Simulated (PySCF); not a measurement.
C7H11Si (SMILES C=C1[SiH2][C@]1(C)/C=[C]/C) (doublet)

```xyz
19

C    -1.5747    1.9096   -0.2358
C    -1.2408    0.7802    0.3454
Si   -1.0727   -0.3753    1.7830
C    -0.6649   -0.5467   -0.0927
C    -1.5319   -1.3699   -1.0209
C     0.7707   -0.4988   -0.4726
C     1.6885    0.1376    0.1906
C     3.1033    0.4846    0.1686
H    -1.9864    2.7417    0.3152
H    -1.4476    2.0630   -1.2993
H     0.0486   -0.2421    2.6911
H    -2.2840   -1.0171    2.2700
H    -1.5169   -0.9561   -2.0304
H    -1.1816   -2.4008   -1.0663
H    -2.5628   -1.3706   -0.6728
H     1.0065   -1.0747   -1.3766
H     3.5749    0.2072   -0.7831
H     3.2298    1.5605    0.3023
H     3.6321   -0.0229    0.9769
```

Geometry: GFN2-xTB.

Theory: UKS B3LYP, pcH-1 on C H Si, non-relativistic, mean-field spin-orbit, GIAO (PySCF 2.14.0, density-fitted response routines).

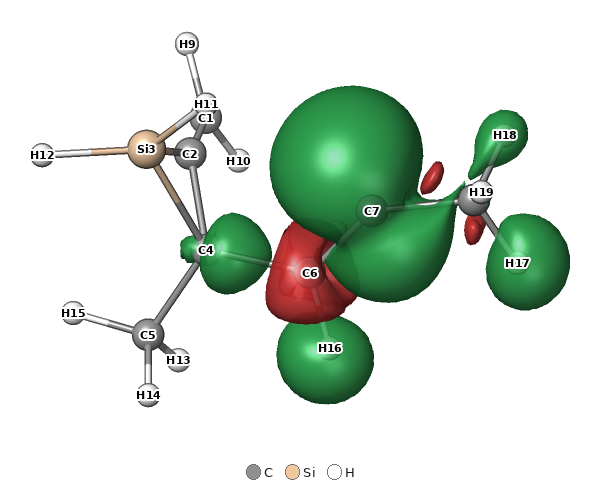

Figure 1. Isosurfaces of the spin density (α minus β) at +0.015 (green) and −0.015 e/Å³ (red), seen at a tilt.

Q: Which atoms carry the spin?

A: The unpaired spin (1 electron) lies mostly on C7 (about 0.7) and C8 (about 0.1), in electrons by Hirshfeld's partition.

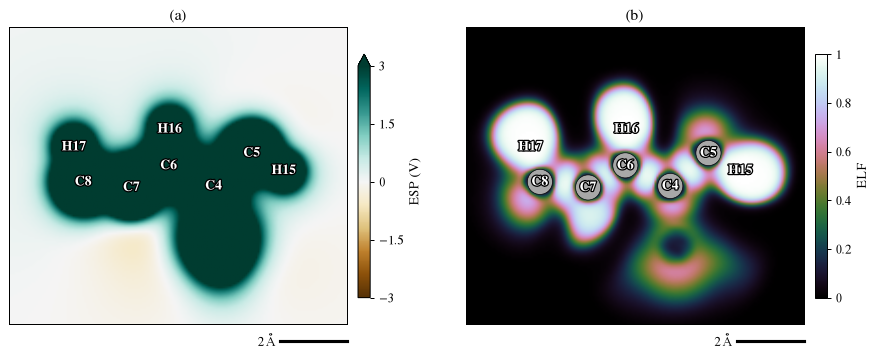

Figure 2. (a) molecular electrostatic potential; (b) ELF on the plane of atoms C6, C7 and C8. Grey discs cover the atomic cores in the ELF map.

Q: Interpret the plot.

A:
- Atoms in the plane: C and H.
- C–C (1.30 Å): the ELF peaks at about 0.90 between the atoms: a short, multiple covalent bond.
- C–H (1.09 Å): the ELF climbs to about 1 towards the hydrogen, as it does in any bond to H (a covalent bond by its length).
- C–C (1.46 Å): the ELF peaks at about 0.95 between the atoms: localised, covalent bonding.
- In this plane, outside the dense part of the molecule, the potential is most negative (−0.5 V) near C7.

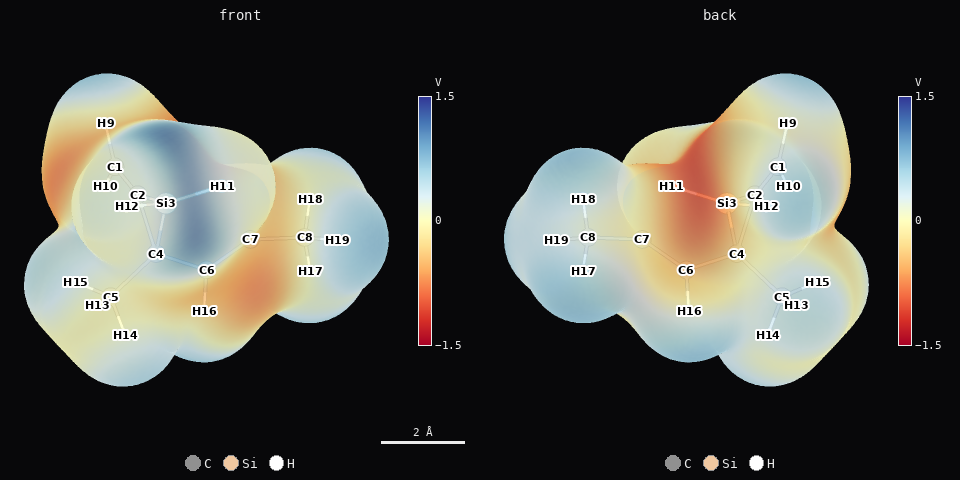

Figure 3. The molecular electrostatic potential painted on the density surface at 0.002 e/bohr³, seen from the front and from behind; the colour scale runs from red (negative) to blue (positive).

Q: Describe the electrostatic potential map.

A: The most negative region (about −1.0 V) lies over C1, C2 and C7, the most positive (about +1.0 V) over Si3.

The PySCF run behind this (19 atoms in its input) took 1.8 min of wall time on one thread of Intel Xeon Platinum 8488C, with a peak memory of 1.1 GiB. The host was shared with other jobs.
